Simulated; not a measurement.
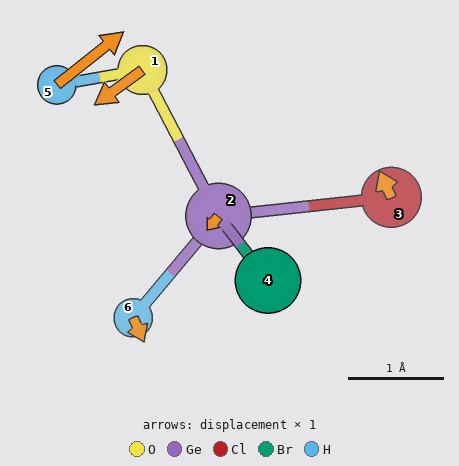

This is a relaxation of GeH₂OBrCl (coarse preliminary run). The starting structure is drawn; orange arrows show the displacements, at their true length. The two geometries are superimposed by the best rigid fit.

The picture is a ball-and-stick view, seen from a free direction.

The start comes from a force field.

Level of theory: RKS PBE-D4/def2-SVP.

Input
```yaml
crystal:
  periodic: [false, false, false]
  atoms:
    - {symbol: O, position_ang: [-1.215900, 0.585100, 0.510800]}
    - {symbol: Ge, position_ang: [0.321900, 0.032100, -0.065700]}
    - {symbol: Cl, position_ang: [1.849500, 0.800400, 1.217900]}
    - {symbol: Br, position_ang: [0.420700, -2.281700, -0.017800]}
    - {symbol: H, position_ang: [-1.909600, 0.261600, -0.175200]}
    - {symbol: H, position_ang: [0.575500, 0.538500, -1.516200]}
basis:
  gaussian: {orbitals: def2-SVP}
hamiltonian: {xc: pbe, dispersion: d4}
relax: {f_tol: 0.03, max_steps: 200}
```

Command:
```bash
dft run in.yaml --threads 4 --pin off --events-out ev --progress --plain --max-ram 10444MiB
```

> Which element moves most?

Hydrogen: up to 0.91 Å, against 0.64 Å for oxygen.

> What did the optimiser do to the structure, and how much energy did it gain?

Over 13 accepted moves (16 points after the start) the energy falls by 5.13 kcal/mol. Largest force component: 2.6 eV/Å at the start, 0.02 eV/Å at the end. The line search rejected the trial steps at points 9, 12, 14 of the run, counted from 0. The forces were under the threshold at step 13 (counted from 0), but the run went on from there. The atom that moves furthest after the best rigid fit is H5 (0.91 Å). Largest moves by element: H 0.91 Å, O 0.64 Å, Cl 0.33 Å, Ge 0.20 Å, Br 0.08 Å. Among the contacts that change: O1–H5 1.028 → 0.977 Å, O1–Ge2 1.733 → 1.779 Å, Ge2–Cl3 2.138 → 2.171 Å, Ge2–H6 1.557 → 1.538 Å. Bond angles that change, for instance: Ge2–O1–H5 106.0° → 111.9°, O1–Ge2–H6 110.5° → 106.5°, Cl3–Ge2–H6 109.0° → 111.1°. Among other motions, groups turn about O1–Ge2 by about 125°. Cost: 20 s on 4 threads of Arm Neoverse V1, on a shared host.
